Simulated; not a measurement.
# C4H9Cl (2-chlorobutane) at wB97X/cc-pVDZ

What is the energy change on altering one bond length of C4H9Cl (2-chlorobutane) at wB97X/cc-pVDZ? 

Program for the calculation: unnamed code.

43 further runs of the same task are left out: 43 set aside as unsound or not needed. Runs told in other sessions of the task aren't counted.

## 1. The structure to begin with

C4H9Cl has 14 atoms, charge 0, and is taken as a singlet. As SMILES, `CCC(C)Cl`. The coordinates come from a PBE0-D4/def2-TZVP relaxation. This is one conformer, not always the lowest.

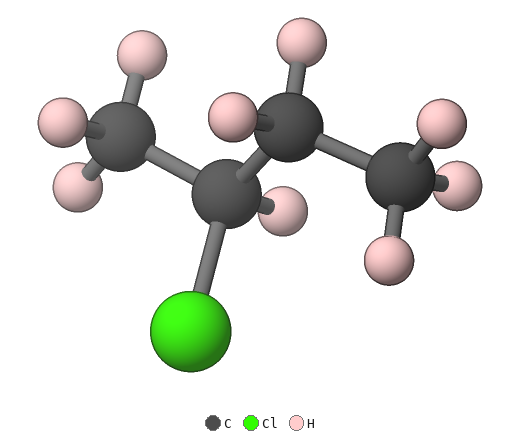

The structure, seen from a chosen angle (carbon dark grey, chlorine green, hydrogen pink).

## 2. A single-point energy at wB97X/cc-pVDZ

Contents of in.yaml:

```yaml
crystal:
  periodic: [false, false, false]
  atoms:
    - {symbol: C, position_ang: [-0.898350, 1.693310, 0.352980]}
    - {symbol: C, position_ang: [0.152250, 0.603810, 0.447270]}
    - {symbol: C, position_ang: [-0.121750, -0.611390, -0.415580]}
    - {symbol: C, position_ang: [0.878330, -1.723800, -0.207410]}
    - {symbol: Cl, position_ang: [-0.120760, -0.144680, -2.159400]}
    - {symbol: H, position_ang: [-0.659980, 2.522130, 1.022450]}
    - {symbol: H, position_ang: [-0.965140, 2.086800, -0.662610]}
    - {symbol: H, position_ang: [-1.885540, 1.313510, 0.630810]}
    - {symbol: H, position_ang: [0.222130, 0.245090, 1.481460]}
    - {symbol: H, position_ang: [1.139670, 0.999590, 0.188160]}
    - {symbol: H, position_ang: [-1.136720, -0.973550, -0.235740]}
    - {symbol: H, position_ang: [0.845260, -2.056610, 0.834090]}
    - {symbol: H, position_ang: [1.890510, -1.377260, -0.426300]}
    - {symbol: H, position_ang: [0.660080, -2.576950, -0.850190]}
basis:
  gaussian: {orbitals: cc-pVDZ}
hamiltonian: {xc: {name: wB97X}}
accuracy: high
output: {orbitals: {seedname: orbitals}}
```

The run is started by

```sh
$ dft run in.yaml --threads 1 --pin off --max-ram 3480MiB --events-out events.jsonl --progress --plain --runs-dir runs
```

Log:

```text
Warning: RAYON_NUM_THREADS=1 ignored (pool sized by the plan → 1); use --threads N
Functional definition: wB97X
  name "wB97X"
  parameter omega = 0.3/bohr
  parameter cx = 0.157706
  parameter cx1 = 0.726479
  parameter cx2 = 1.04760
  parameter cx3 = -5.70635
  parameter cx4 = 13.2794
  parameter css1 = -4.33879
  parameter css2 = 18.2308
  parameter css3 = -31.7430
  parameter css4 = 17.2901
  parameter cos1 = 2.37031
  parameter cos2 = -11.3995
  parameter cos3 = 6.58405
  parameter cos4 = -3.78132
  exchange = spin_sum(e_x_unif_sr(omega)*poly(b97_u_x, 1 - cx, cx1, cx2, cx3, cx4)) + cx*exact_x_sr(omega)
      + exact_x_lr(omega)
  correlation = spin_sum(e_c_pw_same_spin*poly(b97_u_same, 1, css1, css2, css3, css4))
      + integral(e_c_pw_opposite_spin*poly(b97_u_opposite, 1, cos1, cos2, cos3, cos4))
2977 factors; integrals over basis functions are off by at most 4.0e-9 eV
472 factors; integrals over basis functions are off by at most 2.1e-9 eV
mean field evaluation 1: about -16814.2422 eV, gradient 3.4e1 eV
mean field evaluation 2: about -16815.9851 eV, gradient 2.2e1 eV
mean field evaluation 4: about -16817.0963 eV, gradient 9.3e-1 eV
mean field evaluation 8: about -16817.2965 eV, gradient 8.5e-2 eV
mean field evaluation 16: about -16817.2966 eV, gradient 2.2e-5 eV
mean field -16817.29656043 eV, -618.0242494227 hartree, gradient 5.4e-8 eV, S^2 0.000000; 0 other end points of the search recorded, 0 dependent functions left out
reference -16817.29655732 eV, -618.0242493083 hartree; 25, 25 occupied and 94, 94 virtual orbitals, 2977 factors
Total energy: -16817.29655732 eV, -618.0242493083 hartree
```

Wall time 38 s (1 thread of Intel Xeon Platinum 8488C (Sapphire Rapids), shared host); peak memory 0.84 GiB.

## 3. The distorted shape at the same level

Contents of run.yaml:

```yaml
crystal:
  periodic: [false, false, false]
  atoms:
    - symbol: C
      position_ang: [-0.898647, 1.553285, 0.876171]
    - symbol: C
      position_ang: [0.151953, 0.463785, 0.970461]
    - symbol: C
      position_ang: [-0.122047, -0.751415, 0.107611]
    - symbol: C
      position_ang: [0.878033, -1.863825, 0.315781]
    - symbol: Cl
      position_ang: [-0.120760, -0.144680, -2.159400]
    - symbol: H
      position_ang: [-0.660277, 2.382105, 1.545641]
    - symbol: H
      position_ang: [-0.965437, 1.946775, -0.139419]
    - symbol: H
      position_ang: [-1.885837, 1.173485, 1.154001]
    - symbol: H
      position_ang: [0.221833, 0.105065, 2.004651]
    - symbol: H
      position_ang: [1.139373, 0.859565, 0.711351]
    - symbol: H
      position_ang: [-1.137017, -1.113575, 0.287451]
    - symbol: H
      position_ang: [0.844963, -2.196635, 1.357281]
    - symbol: H
      position_ang: [1.890213, -1.517285, 0.096891]
    - symbol: H
      position_ang: [0.659783, -2.716975, -0.326999]
basis:
  gaussian: {orbitals: cc-pVDZ}
hamiltonian: {xc: {name: wB97X}}
accuracy: high
output: {orbitals: {seedname: orbitals}}
```

The run is started by

```sh
$ dft run run.yaml --threads 1 --pin off --max-ram 3480MiB --events-out events.jsonl --progress --plain --runs-dir runs
```

Log (excerpt; [...] marks lines left out):

```text
Warning: RAYON_NUM_THREADS=1 ignored (pool sized by the plan → 1); use --threads N
[... 2 set-up lines as earlier in the session ...]
[...]
      + exact_x_lr(omega)
[...]
      + integral(e_c_pw_opposite_spin*poly(b97_u_opposite, 1, cos1, cos2, cos3, cos4))
2953 factors; integrals over basis functions are off by at most 4.1e-9 eV
479 factors; integrals over basis functions are off by at most 2.2e-9 eV
[...]
mean field -16815.98033291 eV, -617.9758789536 hartree, gradient 5.5e-8 eV, S^2 0.000000; 0 other end points of the search recorded, 0 dependent functions left out
reference -16815.98032974 eV, -617.9758788370 hartree; 25, 25 occupied and 94, 94 virtual orbitals, 2953 factors
Total energy: -16815.98032974 eV, -617.9758788370 hartree
```

It took 38 s on 1 thread of Intel Xeon Platinum 8488C (Sapphire Rapids), shared host; peak memory 0.84 GiB.

## 4. Results

At wB97X/cc-pVDZ:

```
                                                          quantity          value
                                         first shape: total energy  -618.02425 Eh
                                          first shape: HOMO energy      -10.61 eV
                                          first shape: LUMO energy        3.55 eV
                                        first shape: HOMO–LUMO gap       14.16 eV
                                     distorted shape: total energy  -617.97588 Eh
                                      distorted shape: HOMO energy      -10.14 eV
                                      distorted shape: LUMO energy       -0.05 eV
                                    distorted shape: HOMO–LUMO gap       10.09 eV
energy change with the C3–Cl5 bond stretched from 1.805 to 2.347 Å       1.316 eV
```

**Reading.** With the C3–Cl5 bond stretched from 1.805 to 2.347 Å the energy rises by 1.32 eV (30 kcal/mol). The first shape isn't relaxed at this level, so the change isn't measured from a minimum.
